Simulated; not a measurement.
# MnO: what the fields show

Input

```
crystal:
  lattice:
    - [0.0, 0.0, 4.4316]
    - [2.2158, 2.2158, 0.0]
    - [-2.2158, 2.2158, 0.0]
  atoms:
    - { symbol: Mn, position: [0.0, 0.0, 0.0], spin: 5.0 }
    - { symbol: Mn, position: [0.5, 0.5, 0.5], spin: 5.0 }
    - { symbol: O, position: [0.0, 0.5, 0.5] }
    - { symbol: O, position: [0.5, 0.0, 0.0] }
magnetization:
  spin_polarized: true
scf:
  occupations: { method: gaussian, width: 0.02 }
output:
  forces: true
  stress: true
  populations: true
  write_density: true
  write_potential: true
  elf: true
  volumetric_format: npy
hamiltonian:
  xc: r2scan
kpoints:
  mp_grid: { grid: [6, 8, 8] }
```

Run with:

```sh
dft run input.yaml --threads 4 --pin off --max-ram 12288MiB --backend cpu --events-out ev --progress --plain --runs-dir out
```

Below, planes, directions and counts refer to the conventional cell (a = 4.43 Å, b = 4.43 Å, c = 4.43 Å, α = 90.00°, β = 90.00°, γ = 90.00°).

Space group Fm-3m; computed pressure about 2 GPa in this cell; the SCF solution may not be the lowest one; the program warned that another magnetic order may lie lower; spin-polarised.

Level of theory: DFT r2SCAN, scalar-relativistic, plane waves, PAW.

The density is the valence pseudo-density of a PAW calculation; it isn't the true density close to the nuclei.

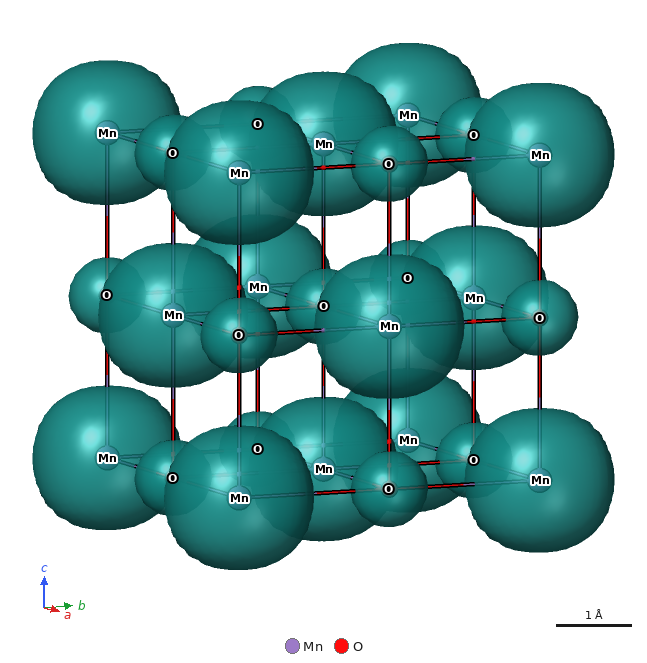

Figure 1. Isosurface of the spin density (up minus down) at +0.15 e/Å³ (teal), seen slightly off an axis. Sticks mark near contacts.

Where is the spin, and how is it ordered?

Answer. The spin density sits on Mn: +4.3 μB (×4) in one cell of 8 atoms, with smaller moments on O (up to +0.26 μB): parallel moments (a ferromagnetic arrangement) in this solution. The cell of the calculation (4 atoms) carries 10.0 μB of net spin moment.

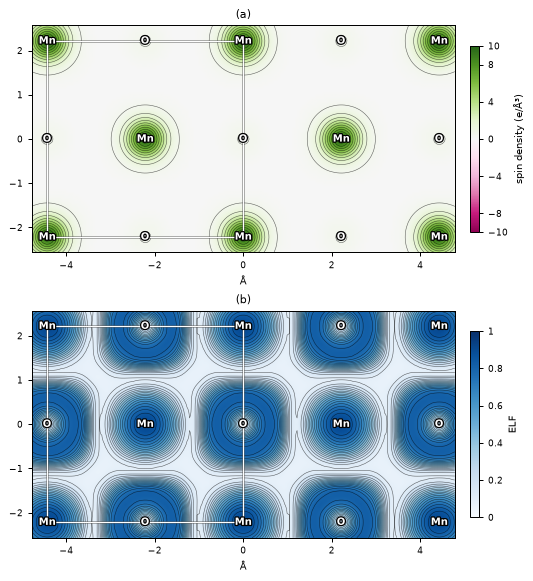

Figure 2. (a) spin density; (b) electron localisation function on the (100) plane of the conventional cell.

What do the fields say about this system?

Answer.
- The section cuts through Mn and O sites.
- Mn–O (2.22 Å): the ELF peaks at about 0.80 in the valence shell of O, 0.6 Å from its nucleus, and is about 0.15 at the midpoint: no shared electron pair shows on this line.
- The features right at Mn lie inside the PAW spheres, where the map follows smoothed inner orbitals and isn't to be read closely.

Timing: the r2SCAN single point behind this (4 atoms in its input) took 19 s of wall time on 4 threads of Intel Xeon at 2.5 GHz (Skylake/Cascade Lake), with a peak memory of 0.6 GiB. The host was shared, so the time is rough. The program was a development build.
